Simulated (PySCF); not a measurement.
# C2Cl2O2 (oxalyl chloride): levels of theory compared

Aim: a comparison of 6 runs (HF/STO-3G, HF/3-21G, HF/def2-SVP, PBE0/def2-SVP, B3LYP/6-31G*, PBE/6-311G**) of C2Cl2O2 (oxalyl chloride). Input form: a Python script.

Program for the calculation: PySCF 2.14.0.

### 1 The structure to begin with

C2Cl2O2 has 6 atoms, charge 0, and is taken as a singlet. SMILES: `O=C(Cl)C(=O)Cl`. The coordinates come from a PBE0-D4/def2-TZVP relaxation. This is one conformer, not always the lowest.

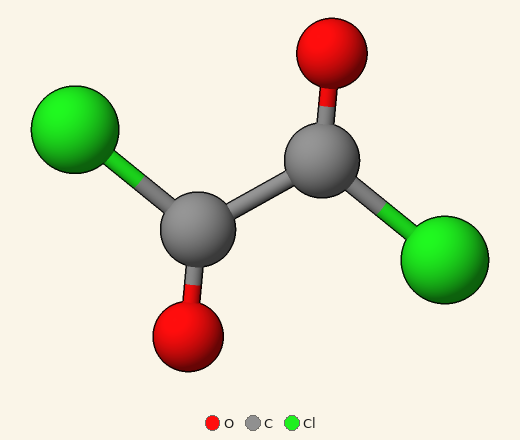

Viewed from a chosen angle; oxygen red, carbon grey, chlorine green.

### 2 Energy and gradient at HF/STO-3G (run 1)

File input.py:

```python
# oxalyl chloride
import pyscf.grad
from pyscf import gto

mol = gto.M(
    atom=[
    ('O', (-0.667520, 0.058180, -1.601430)),
    ('C', (-0.366670, -0.394680, -0.556790)),
    ('Cl', (-0.691810, -2.033160, -0.075020)),
    ('C', (0.367830, 0.394310, 0.556280)),
    ('O', (0.677270, -0.061320, 1.597200)),
    ('Cl', (0.680910, 2.036670, 0.079750)),
],
    basis='sto-3g',
    verbose=4,
    max_memory=1860,
)

calc0 = mol.RHF()
calc0.conv_tol = 1e-10
calc0.kernel()
if not calc0.converged:
    calc0 = calc0.newton().run(calc0.mo_coeff, calc0.mo_occ)

energy = calc0.e_tot
print('E(%s) = %.9f' % ('HF', energy))
grad = calc0.Gradients().kernel()
calc0.analyze()
```

The run is started by

```bash
$ OMP_NUM_THREADS=1 python input.py
```

What it wrote:

```text
PySCF version 2.14.0

[... 60 lines left out ...]
converged SCF energy = -1131.59848129328
[... 17 lines left out ...]
Two-electron Energy =                  757.255383900973015
[... 5 lines left out ...]
MO #2   energy= -103.750146916409  occ= 2
[... 3 lines left out ...]
MO #6   energy= -11.2614106302169  occ= 2
[... 3 lines left out ...]
MO #10  energy= -7.87536590202344  occ= 2
[... 3 lines left out ...]
MO #14  energy= -7.86920850561148  occ= 2
[... 3 lines left out ...]
MO #18  energy= -1.09418364480473  occ= 2
[... 3 lines left out ...]
MO #22  energy= -0.650375480336696 occ= 2
[... 3 lines left out ...]
MO #26  energy= -0.487280681252324 occ= 2
[... 3 lines left out ...]
MO #30  energy= -0.425838429770494 occ= 2
[... 3 lines left out ...]
MO #34  energy= 0.30687657327667   occ= 0
[... 3 lines left out ...]
MO #38  energy= 0.996721326201007  occ= 0
[... 8 lines left out ...]
pop of  1 C 2s            1.08124
pop of  1 C 2px           0.94209
pop of  1 C 2py           0.88199
pop of  1 C 2pz           0.93604
pop of  2 Cl 1s           2.00000
pop of  2 Cl 2s           1.99993
pop of  2 Cl 3s           1.91408
pop of  2 Cl 2px          1.99997
pop of  2 Cl 2py          1.99971
pop of  2 Cl 2pz          1.99996
pop of  2 Cl 3px          1.92655
pop of  2 Cl 3py          1.32918
pop of  2 Cl 3pz          1.92014
pop of  3 C 1s            1.99990
pop of  3 C 2s            1.08125
pop of  3 C 2px           0.94224
pop of  3 C 2py           0.88170
pop of  3 C 2pz           0.93617
pop of  4 O 1s            1.99990
pop of  4 O 2s            1.73315
pop of  4 O 2px           1.24926
pop of  4 O 2py           1.69902
pop of  4 O 2pz           1.38788
pop of  5 Cl 1s           2.00000
pop of  5 Cl 2s           1.99993
pop of  5 Cl 3s           1.91408
pop of  5 Cl 2px          1.99997
pop of  5 Cl 2py          1.99971
pop of  5 Cl 2pz          1.99996
pop of  5 Cl 3px          1.92846
pop of  5 Cl 3py          1.32624
pop of  5 Cl 3pz          1.92118
 ** Mulliken atomic charges  **
charge of    0O =     -0.06921
charge of    1C =      0.15874
charge of    2Cl =     -0.08953
charge of    3C =      0.15874
charge of    4O =     -0.06921
charge of    5Cl =     -0.08953
Dipole moment(X, Y, Z, Debye):  0.00304, -0.00097, -0.00133
```

Wall time 4.8 s (1 thread of Intel Xeon at 2.50GHz (Skylake/Cascade Lake), shared host); peak memory 0.12 GiB.

### 3 Energy and forces at HF/3-21G (run 2)

File input.xyz:

```xyz
6

O     -0.667520     0.058180    -1.601430
C     -0.366670    -0.394680    -0.556790
Cl    -0.691810    -2.033160    -0.075020
C      0.367830     0.394310     0.556280
O      0.677270    -0.061320     1.597200
Cl     0.680910     2.036670     0.079750
```

File run.py:

```python
import pyscf.grad
from pyscf import gto

system = gto.M(
    atom='input.xyz',
    verbose=4,
    charge=0,
    basis='3-21g',
    max_memory=1860,
)

hf = system.RHF()
hf.conv_tol = 1e-10
hf.kernel()
if not hf.converged:
    hf = hf.newton().run(hf.mo_coeff, hf.mo_occ)

etot = hf.e_tot
print('E = %.10f Eh' % etot)
grad = hf.Gradients().kernel()
dip = hf.dip_moment()
pop, q = hf.mulliken_pop()
```

The run is started by

```bash
$ OMP_NUM_THREADS=1 python run.py
```

What it wrote:

```text
PySCF version 2.14.0

[... 62 lines left out ...]
converged SCF energy = -1138.73330852843
[... 13 lines left out ...]
Dipole moment(X, Y, Z, Debye): -0.00636,  0.00206,  0.00275
[... 30 lines left out ...]
pop of  2 Cl 4py          0.32918
pop of  2 Cl 4pz          0.79793
pop of  3 C 1s            1.98818
pop of  3 C 2s            0.41065
pop of  3 C 3s            0.78617
pop of  3 C 2px           0.42901
pop of  3 C 2py           0.48518
pop of  3 C 2pz           0.60553
pop of  3 C 3px           0.42841
pop of  3 C 3py           0.40834
pop of  3 C 3pz           0.21650
pop of  4 O 1s            1.98756
pop of  4 O 2s            0.43864
pop of  4 O 3s            1.55979
pop of  4 O 2px           0.58764
pop of  4 O 2py           0.79600
pop of  4 O 2pz           0.68356
pop of  4 O 3px           0.74705
pop of  4 O 3py           0.88564
pop of  4 O 3pz           0.74466
pop of  5 Cl 1s           1.99869
pop of  5 Cl 2s           1.96123
pop of  5 Cl 3s           1.14874
pop of  5 Cl 4s           0.80923
pop of  5 Cl 2px          1.97121
pop of  5 Cl 2py          1.96226
pop of  5 Cl 2pz          1.97177
pop of  5 Cl 3px          1.08433
pop of  5 Cl 3py          0.83111
pop of  5 Cl 3pz          1.10973
pop of  5 Cl 4px          0.83766
pop of  5 Cl 4py          0.32657
pop of  5 Cl 4pz          0.79895
 ** Mulliken atomic charges  **
charge of    0O =     -0.43054
charge of    1C =      0.24202
charge of    2Cl =      0.18852
charge of    3C =      0.24202
charge of    4O =     -0.43054
charge of    5Cl =      0.18852
```

Run time: 5.1 s. Hardware: 1 thread of Intel Xeon at 2.50GHz (Skylake/Cascade Lake), shared host; peak memory 0.13 GiB.

Runs 3 to 4 aren't shown in full; the table further down has their settings and results.

### 4 Energy and forces at B3LYP/6-31G(d) (Cartesian functions) (run 5)

File calc.py:

```python
# oxalyl chloride
from pyscf import gto, dft

mol = gto.M(
    atom='''
O       -0.667520       0.058180      -1.601430
C       -0.366670      -0.394680      -0.556790
Cl      -0.691810      -2.033160      -0.075020
C        0.367830       0.394310       0.556280
O        0.677270      -0.061320       1.597200
Cl       0.680910       2.036670       0.079750
''',
    spin=0,
    verbose=4,
    cart=True,
    max_memory=1860,
    basis='6-31g*',
)

ks = dft.RKS(mol)
ks.xc = 'b3lyp'
ks.conv_tol = 1e-10
ks.grids.level = 5
ks.kernel()
if not ks.converged:
    ks = ks.newton().run(ks.mo_coeff, ks.mo_occ)

energy = ks.e_tot
print('E = %.10f Eh' % energy)
grad = ks.nuc_grad_method().kernel()
ks.analyze()
```

The run is started by

```bash
$ OMP_NUM_THREADS=1 python calc.py
```

What it wrote:

```text
PySCF version 2.14.0

[... 97 lines left out ...]
Two-electron Coulomb Energy =          841.387199779257799
[... 10 lines left out ...]
MO #8   energy= -9.50406261382724  occ= 2
[... 8 lines left out ...]
MO #17  energy= -0.896899371200161 occ= 2
[... 8 lines left out ...]
MO #26  energy= -0.380294665814837 occ= 2
[... 8 lines left out ...]
MO #35  energy= 0.0516219093500769 occ= 0
[... 8 lines left out ...]
MO #44  energy= 0.421694770041954  occ= 0
[... 8 lines left out ...]
MO #53  energy= 0.749789814908937  occ= 0
[... 8 lines left out ...]
MO #62  energy= 0.950449051235173  occ= 0
[... 8 lines left out ...]
MO #71  energy= 1.31560480984959   occ= 0
[... 8 lines left out ...]
MO #80  energy= 1.86982296371911   occ= 0
[... 8 lines left out ...]
MO #89  energy= 2.76173404706658   occ= 0
[... 8 lines left out ...]
MO #98  energy= 4.37753605735081   occ= 0
[... 68 lines left out ...]
pop of  4  O 3s           0.00908
pop of  4  O 2px          1.38745
pop of  4  O 2py          1.68988
pop of  4  O 2pz          1.49966
pop of  4  O 3px          0.00251
pop of  4  O 3py          0.00456
pop of  4  O 3pz          0.00410
pop of  4  O 3dxx         0.00230
pop of  4  O 3dxy         0.00094
pop of  4  O 3dxz         0.00392
pop of  4  O 3dyy         0.00188
pop of  4  O 3dyz         0.00521
pop of  4  O 3dzz         0.00267
pop of  5 Cl 1s           1.99999
pop of  5 Cl 2s           1.99969
pop of  5 Cl 3s           1.87728
pop of  5 Cl 4s           0.00601
pop of  5 Cl 2px          1.99996
pop of  5 Cl 2py          1.99991
pop of  5 Cl 2pz          1.99996
pop of  5 Cl 3px          1.86491
pop of  5 Cl 3py          1.33453
pop of  5 Cl 3pz          1.90460
pop of  5 Cl 4px          0.00182
pop of  5 Cl 4py          0.01004
pop of  5 Cl 4pz          0.00361
pop of  5 Cl 3dxx         0.00145
pop of  5 Cl 3dxy         0.00230
pop of  5 Cl 3dxz         0.00036
pop of  5 Cl 3dyy         0.00407
pop of  5 Cl 3dyz         0.00276
pop of  5 Cl 3dzz         0.00145
 ** Mulliken atomic charges  **
charge of    0O =     -0.28360
charge of    1C =      0.29828
charge of    2Cl =     -0.01468
charge of    3C =      0.29829
charge of    4O =     -0.28360
charge of    5Cl =     -0.01469
Dipole moment(X, Y, Z, Debye): -0.00684,  0.00215,  0.00304
```

Wall time 75 s (1 thread of Intel Xeon at 2.50GHz (Skylake/Cascade Lake), shared host); peak memory 0.97 GiB.

### 5 Energy and gradient at PBE/6-311G(d,p) (run 6)

File input.py:

```python
# oxalyl chloride
import pyscf.grad
from pyscf import gto, dft

mol = gto.Mole()
mol.atom = '''
O   -0.667520   0.058180  -1.601430
C   -0.366670  -0.394680  -0.556790
Cl  -0.691810  -2.033160  -0.075020
C    0.367830   0.394310   0.556280
O    0.677270  -0.061320   1.597200
Cl   0.680910   2.036670   0.079750
'''
mol.verbose = 4
mol.max_memory = 1860
mol.basis = '6-311g**'
mol.build()

myscf = dft.RKS(mol, xc='pbe')
myscf.conv_tol = 1e-10
myscf.grids.level = 5
myscf.kernel()
if not myscf.converged:
    myscf = myscf.newton().run(myscf.mo_coeff, myscf.mo_occ)

etot = myscf.e_tot
print('E(%s) = %.9f' % ('PBE', etot))
grad = myscf.Gradients().kernel()
myscf.analyze()
```

The run is started by

```bash
$ OMP_NUM_THREADS=1 python input.py
```

What it wrote:

```text
PySCF version 2.14.0

[... 108 lines left out ...]
MO #4   energy= -18.808504322527   occ= 2
[... 11 lines left out ...]
MO #16  energy= -1.04216920124422  occ= 2
[... 11 lines left out ...]
MO #28  energy= -0.321105818629528 occ= 2
[... 11 lines left out ...]
MO #40  energy= 0.231787972836107  occ= 0
[... 11 lines left out ...]
MO #52  energy= 0.566939356883785  occ= 0
[... 11 lines left out ...]
MO #64  energy= 0.866710465403103  occ= 0
[... 11 lines left out ...]
MO #76  energy= 1.4356042281909    occ= 0
[... 11 lines left out ...]
MO #88  energy= 2.30811349130603   occ= 0
[... 11 lines left out ...]
MO #100 energy= 3.23325690269522   occ= 0
[... 11 lines left out ...]
MO #112 energy= 9.44303710166819   occ= 0
[... 11 lines left out ...]
MO #124 energy= 214.705302619043   occ= 0
[... 94 lines left out ...]
pop of  4 O 4pz           0.00039
pop of  4 O 3dxy          0.00057
pop of  4 O 3dyz          0.00317
pop of  4 O 3dz^2         0.00395
pop of  4 O 3dxz          0.00235
pop of  4 O 3dx2-y2       0.00048
pop of  5 Cl 1s           1.99991
pop of  5 Cl 2s           1.99957
pop of  5 Cl 3s           1.87889
pop of  5 Cl 4s           0.00400
pop of  5 Cl 5s           0.00035
pop of  5 Cl 6s           0.00044
pop of  5 Cl 2px          1.99991
pop of  5 Cl 2py          1.99988
pop of  5 Cl 2pz          1.99992
pop of  5 Cl 3px          1.84495
pop of  5 Cl 3py          1.34869
pop of  5 Cl 3pz          1.89988
pop of  5 Cl 4px          0.00200
pop of  5 Cl 4py          0.00772
pop of  5 Cl 4pz          0.00407
pop of  5 Cl 5px          0.00017
pop of  5 Cl 5py          0.00060
pop of  5 Cl 5pz          0.00018
pop of  5 Cl 6px          0.00007
pop of  5 Cl 6py          0.00013
pop of  5 Cl 6pz          0.00017
pop of  5 Cl 3dxy         0.00236
pop of  5 Cl 3dyz         0.00267
pop of  5 Cl 3dz^2        0.00176
pop of  5 Cl 3dxz         0.00041
pop of  5 Cl 3dx2-y2      0.00428
 ** Mulliken atomic charges  **
charge of    0O =     -0.26113
charge of    1C =      0.26411
charge of    2Cl =     -0.00298
charge of    3C =      0.26411
charge of    4O =     -0.26113
charge of    5Cl =     -0.00298
Dipole moment(X, Y, Z, Debye): -0.00632,  0.00204,  0.00274
```

It took 1.8 min on 1 thread of Intel Xeon at 2.50GHz (Skylake/Cascade Lake), shared host; peak memory 1.3 GiB.

### 6 The series

```
run                               level  integration grid  Cartesian functions   energy (Eh)  dipole moment (D)  HOMO energy (eV)  LUMO energy (eV)  wall time
  1                           HF/STO-3G                 –                   no  -1131.598481               0.00            -10.32              4.01      4.8 s
  2                            HF/3-21G                 –                   no  -1138.733309               0.01            -12.68              0.53      5.1 s
  3                         HF/def2-SVP                 –                   no  -1143.966921               0.01            -12.78              0.68       17 s
  4                       PBE0/def2-SVP                 5                   no  -1146.042838               0.01             -8.81             -3.31       62 s
  5  B3LYP/6-31G* (Cartesian functions)                 5                  yes  -1147.033204               0.01             -8.48             -3.48       75 s
  6                        PBE/6-311G**                 5                   no  -1146.521978               0.01             -7.36             -4.42    1.8 min
```

### 7 Outcome

| quantity | value |
| --- | --- |
| run 6: total energy | -1146.52198 Eh |
| run 6: dipole moment | 0.01 D |
| run 6: HOMO energy | -7.36 eV |
| run 6: LUMO energy | -4.42 eV |
| run 6: HOMO–LUMO gap | 2.94 eV |
| run 6: largest force on an atom | 1.473 eV/Å |

What this shows: The HOMO–LUMO gap runs from 2.94 eV (PBE/6-311G**) to 14.33 eV (HF/STO-3G). The two ends differ in method and basis. Totals of different functionals can't be ranked against each other. In run 1 the basis is minimal, so the values are rough. All runs together took 4.5 min, the longest 1.8 min.
